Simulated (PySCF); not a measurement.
# VO4 (charge −3): NMR shielding calculation

System: VO4, charge −3, SMILES [O]=[V]([O-])([O-])[O-].
Method: GIAO PBE0/aug-cc-pVDZ NMR shielding, non-relativistic, gas phase (PySCF 2.14.0).

The run did not end well. The geometry comes from this level: PBE0-D3(BJ)/def2-SVP.

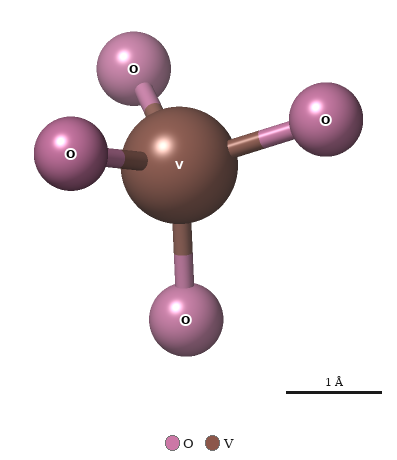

**Figure 1.** The structure (ball-and-stick view, seen at a tilt). Sticks mark near contacts.

### The input
```
{"job": {"kind": "nmr", "xc": "PBE0", "basis": "aug-cc-pVDZ", "pop": true}, "charge": -3, "multiplicity": 1}
O      1.611642    -0.557416    -0.213075
V      0.003891     0.001081    -0.006861
O     -0.056618     1.690288    -0.291327
O     -0.515222    -0.326443     1.593459
O     -1.026462    -0.801799    -1.116556
```

The first line tells a small driver script what to run in PySCF; the rest is the geometry in Å.

Machine: 1 CPU thread, shared host.

Run as:
```bash
OMP_NUM_THREADS=1 python <driver script> task.json out
```

### What the program printed
```
coarse grid: 28280 points
cycle   1  E = -1243.5285372786  dE =  5.623e-01  |g| = 1.785e+00  |ddm| = 1.947e+01
cycle   2  E = -1215.3849234098  dE =  2.814e+01  |g| = 5.727e+00  |ddm| = 7.979e+01
cycle   3  E = -1243.0196620153  dE = -2.763e+01  |g| = 2.725e+00  |ddm| = 7.371e+01
cycle   4  E = -1244.0514713592  dE = -1.032e+00  |g| = 9.053e-01  |ddm| = 2.932e+01
cycle   5  E = -1241.3414014427  dE =  2.710e+00  |g| = 2.131e+00  |ddm| = 4.137e+01
cycle   6  E = -1244.1955838015  dE = -2.854e+00  |g| = 2.369e-01  |ddm| = 3.559e+01
cycle   7  E = -1241.5152630467  dE =  2.680e+00  |g| = 1.969e+00  |ddm| = 3.529e+01
cycle   8  E = -1241.5598175381  dE = -4.455e-02  |g| = 1.931e+00  |ddm| = 3.212e-01
cycle   9  E = -1241.4862162393  dE =  7.360e-02  |g| = 1.990e+00  |ddm| = 2.594e+00
cycle  10  E = -1241.6684890367  dE = -1.823e-01  |g| = 1.835e+00  |ddm| = 2.940e+00
cycle  11  E = -1244.2027151170  dE = -2.534e+00  |g| = 2.087e-01  |ddm| = 3.463e+01
...
cycle 183  E = -1244.2554023590  dE = -5.298e-09  |g| = 5.669e-05  |ddm| = 1.044e-03
cycle 184  E = -1244.2554023642  dE = -5.243e-09  |g| = 5.664e-05  |ddm| = 1.035e-03
cycle 185  E = -1244.2554023694  dE = -5.187e-09  |g| = 5.656e-05  |ddm| = 1.027e-03
cycle 186  E = -1244.2554023769  dE = -7.498e-09  |g| = 5.569e-05  |ddm| = 1.473e-03
cycle 187  E = -1244.2554023838  dE = -6.920e-09  |g| = 5.567e-05  |ddm| = 1.371e-03
cycle 188  E = -1244.2554023974  dE = -1.353e-08  |g| = 5.520e-05  |ddm| = 2.667e-03
cycle 189  E = -1244.2554024092  dE = -1.184e-08  |g| = 5.517e-05  |ddm| = 2.341e-03
cycle 190  E = -1244.2554024178  dE = -8.615e-09  |g| = 5.506e-05  |ddm| = 1.709e-03
```

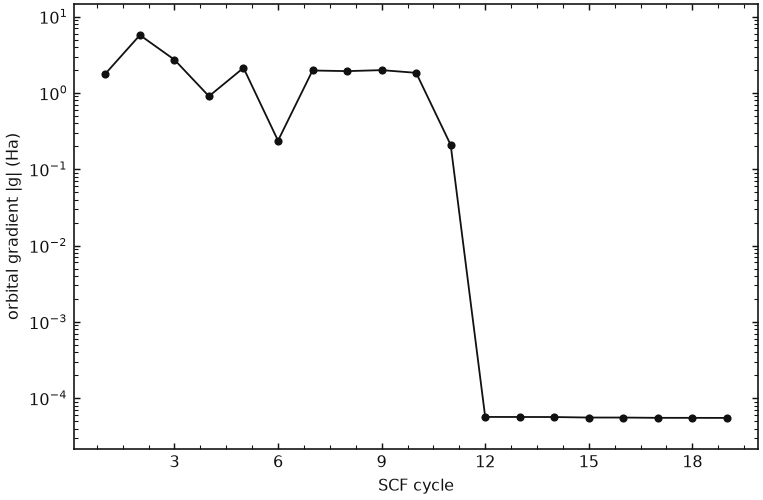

**Figure 2.** Convergence of the self-consistent field: orbital gradient |g| against the SCF cycle. All cycles printed in the log are drawn one after another.

```
not converged; second-order solver
second-order solver failed: KeyError
SCF not converged, last energy = -1244.2554024178
```

### What the run reported

```csv
quantity,value
outcome,not converged
total energy,−1244.255402 hartree
HOMO,5.22 eV
LUMO,13.95 eV
wall time,1.8 min
peak memory,0.85 GiB
```

The run did not converge. At least one of its steps failed, so the values that rest on that step are not results.

Hardware used: one thread of Arm Neoverse V1. The machine was shared with other jobs.
